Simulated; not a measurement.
**SiCl2: single-point calculation**

System: SiCl2, SMILES Cl[Si]Cl.
Method: RPA (PBE)/def2-TZVPP, RKS.

The geometry was optimised with r2SCAN/def2-SVP.

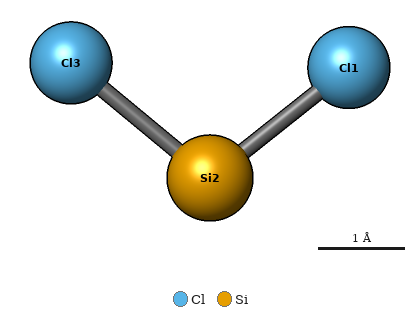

Figure 1. The structure (ball-and-stick view, seen at a tilt; atoms are numbered from 1 in the order of the input). Bond lengths as drawn: Cl–Si 2.10 Å.

Input file
```yaml
crystal:
  periodic: [false, false, false]
  atoms:
    - symbol: Cl
      position_ang: [0.296376, 1.621788, 0.341398]
    - symbol: Si
      position_ang: [-0.777278, -0.010523, -0.425937]
    - symbol: Cl
      position_ang: [0.480903, -1.611264, 0.084539]
basis:
  gaussian: {orbitals: def2-TZVPP}
correlation: {method: rpa, frozen_orbitals: {Cl: 5, Si: 5}}
hamiltonian: {xc: pbe}
```

Machine: 1 thread of Arm Neoverse V1, 112 GiB of memory available, shared host.

Run as:
```bash
dft run molecule.yaml --threads 1 --pin off --max-ram 3480MiB --events-out events.jsonl --progress --plain --runs-dir runs
```

The program's output
```
Functional definition: PBE
  name "PBE"
  parameter kappa = 0.804
  parameter beta = 0.06672455060314922
  exchange = pbe_x(kappa = kappa, mu = beta*pi^2/3)
  correlation = pbe_c(beta = beta)
751 factors; integrals over basis functions are off by at most 8.1e-4 eV
mean field evaluation 1: about -32910.7934 eV, gradient 1.8e1 eV
mean field evaluation 2: about -32910.7924 eV, gradient 1.8e1 eV
mean field evaluation 4: about -32911.4757 eV, gradient 5.4e0 eV
mean field evaluation 8: about -32911.5598 eV, gradient 3.0e-1 eV
mean field evaluation 16: about -32911.5601 eV, gradient 3.7e-6 eV
mean field -32911.56007130 eV, -1209.4775243638 hartree, gradient 7.4e-6 eV, S^2 0.000000; 0 other end points of the search recorded, 0 dependent functions left out
15 core orbitals not correlated: weight in the atoms' cores, before any rotation towards them, 1.000 or more for the frozen orbitals, at most 0.000 for the correlated occupied ones
reference -32871.22419045 eV, -1207.9952080831 hartree; 9, 9 occupied and 102, 102 virtual orbitals, 751 factors
Total energy: -32892.80468323 eV, -1208.7882765649 hartree
```

Key numbers

| quantity | value |
| --- | --- |
| outcome | converged |
| total energy | −1208.788277 hartree |
| SCF energy | −1209.477526 hartree |
| correlation energy | −0.793068 hartree |
| basis functions | 126 |
| SCF solution under orbital rotations | stable |
| wall time | 3.9 s |
| peak memory | 0.15 GiB |
